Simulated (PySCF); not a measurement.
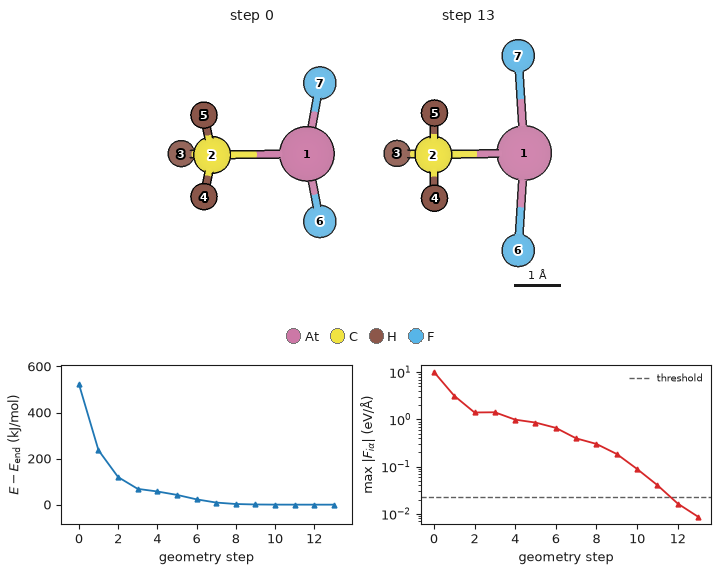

First and last geometry of a relaxation of CH₃AtF₂, with the history of the run. Style: ball-and-stick. Shown at a tilt.

Method: RKS PBE, At def2-SVP with ECP60, C def2-SVP, H def2-SVP, F def2-SVP; non-relativistic Hamiltonian with scalar-relativistic core potentials; density fitting in PySCF 2.14.0.

Input
```
mol = gto.M(atom='''
At     0.00488     0.00000     0.13596
C      2.05798     0.00000    -0.61164
H      2.04778     0.00000    -1.70154
H      2.57518     0.89000    -0.25314
H      2.57518    -0.89000    -0.25314
F     -0.86782     1.51160    -0.49964
F     -0.86782    -1.51160    -0.49964''',
    basis={'At': 'def2-SVP', 'C': 'def2-SVP', 'H': 'def2-SVP', 'F': 'def2-SVP'},
    ecp={'At': 'def2-SVP'},
    charge=0, spin=0)
mf = dft.RKS(mol, xc='PBE')
mf.grids.atom_grid = (50, 194)  # f atoms: at least (60, 302), unpruned
mf = mf.density_fit()  # At def2-universal-JKFIT, C def2-universal-JKFIT, H def2-universal-JKFIT, F def2-universal-JKFIT
mf.conv_tol = 1e-08; mf.max_cycle = 55
mf.kernel(dm0)
# quasi-Newton relaxation in Cartesian coordinates to a largest gradient under 0.00045 Eh/bohr, steps kept in the point group
```

Command:
```bash
OMP_NUM_THREADS=2 python run.py
```

What do the curves and the structures tell?

Answer. It converged. Over 13 geometry steps the energy falls by 524.1 kJ/mol. Largest force component: 10 eV/Å at the start, 0.0087 eV/Å at the end. The largest moves after the best rigid fit, 0.93 Å, are those of F6 and F7. By element the largest moves are F 0.93 Å, At 0.54 Å, H 0.37 Å, C 0.20 Å. Some distances before and after: At1–F6 1.858 → 2.131 Å, At1–C2 2.185 → 2.255 Å, C2–H3 1.090 → 1.103 Å. Among the angles between lasting bonds that change: F6–At1–F7 108.9° → 171.8°, C2–At1–F6 108.9° → 85.9°, At1–C2–H4 109.5° → 103.7°. Cost: 36 s on 2 threads of Arm Neoverse V1, with other jobs on the host, peak memory 0.62 GiB.
